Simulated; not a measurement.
# States layer by layer in Rb/Fe(110)

The density of states of Rb/Fe(110), projected onto the atoms of each layer (PBE, 7 × 7 k-points in the plane). Symbols along the top name the layers, the dashed line is the Fermi level. The brightest or darkest 1 % of values share one colour.

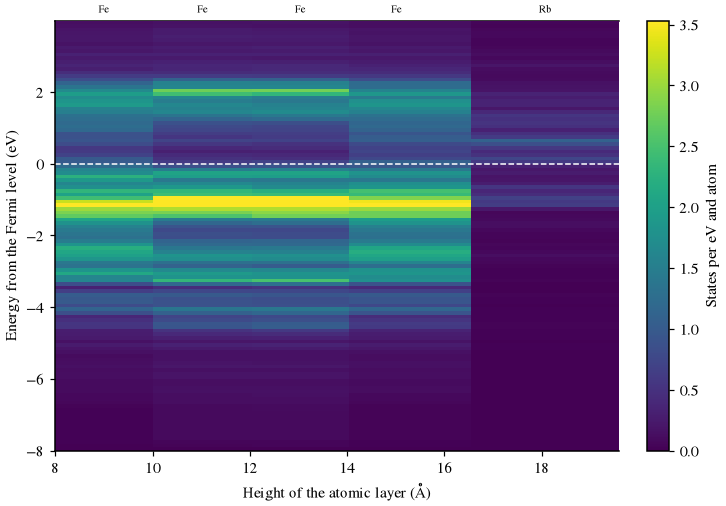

The filled Rb states in this window gather around −0.9 eV: 73 % of them lie within 0.75 eV of it. Within 1 eV of the Fermi level the Fe layers at 9.0 and 15.0 Å have the most states, 1.37 per eV and atom, and the Rb layer at 18.1 Å (one atom a cell, where full layers have four) the fewest, 0.49. There is one Rb atom to 23.3 Å² of surface. Rb sits on the upper face alone. The lower face is bare.

Unless a measurement is named, the values are calculated.

Cost of the run (relaxation of atoms and DOS, PBE, spin-polarised, RbFe16, 17 atoms, k-mesh 7×7×1, cutoff 420 eV): 20 min of wall time on 4 threads of Arm Neoverse V1, shared host.
